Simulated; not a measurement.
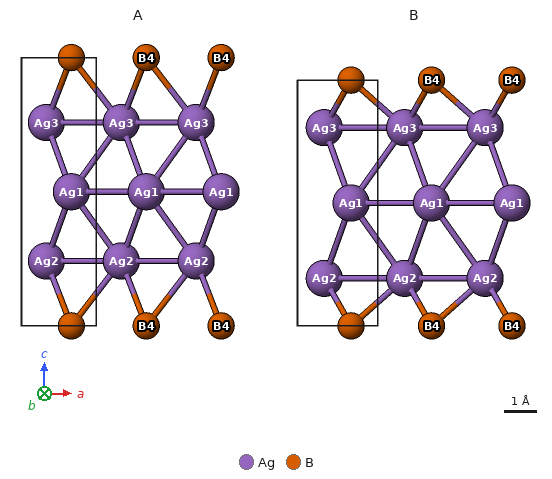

Two geometries of a crystal of Ag3B (a generated structure, set up in P-6m2) (coarse preliminary run), drawn at one scale. One is the start of a relaxation, the other its converged end. The picture is a ball-and-stick view of the cell of the calculation, repeated 3 × 1 × 1 with one cell outlined, seen along the b axis.

The calculation used DFT PBE, scalar-relativistic, plane waves, PAW. Set-up: plane-wave cutoff 420 eV; k-point mesh 12 × 12 × 4; occupations gaussian; smearing width 0.1 eV; no spin polarisation; cell and atoms relaxed; force threshold 0.05 eV/Å; at most 80 steps.

> Which of the two is the end point?

Structure B is the relaxed one. The largest moves relative to the cell, 0.38 Å, are those of Ag2 and Ag3. Ag3 goes along +c. B stays in place. Cell: a = b 2.778 → 2.984 Å (+7.4 %), c 8.619 → 7.895 Å (−8.4 %). Volume +5.7 %. Near-neighbour distances that change, for instance: Ag2–B4 2.630 → 2.302 Å, Ag1–Ag2 2.742 → 2.971 Å, Ag1–Ag1 2.778 → 2.984 Å. Among the angles between lasting bonds that change: Ag2–B4–Ag3 104.9° → 83.1°, Ag2–B4–Ag2 63.7° → 80.8°, Ag2–B4–Ag3 144.5° → 136.1°. The space group stays P-6m2 (No. 187). The energy falls by 272 meV per atom in 5 accepted moves (6 points after the start). Largest force component: 2.1 eV/Å at the start, 0.012 eV/Å at the end. The pressure goes from 10.22 to 0.19 GPa. At 1 point the geometry stayed and the basis and grid were re-selected for the new cell (energy shift of 0.9 meV per atom at most each time).

Time and hardware: the PBE cell relaxation behind this (4 atoms in its input) took 32 s on one thread of Intel Xeon 6975P-C (Granite Rapids), with a peak memory of 0.44 GiB. Command: `dft run input.yaml --threads 1 --pin off --max-ram 3072MiB --backend cpu --events-out ev --progress --plain --runs-dir out`. The host was shared, so the time is rough. The program was a development build.
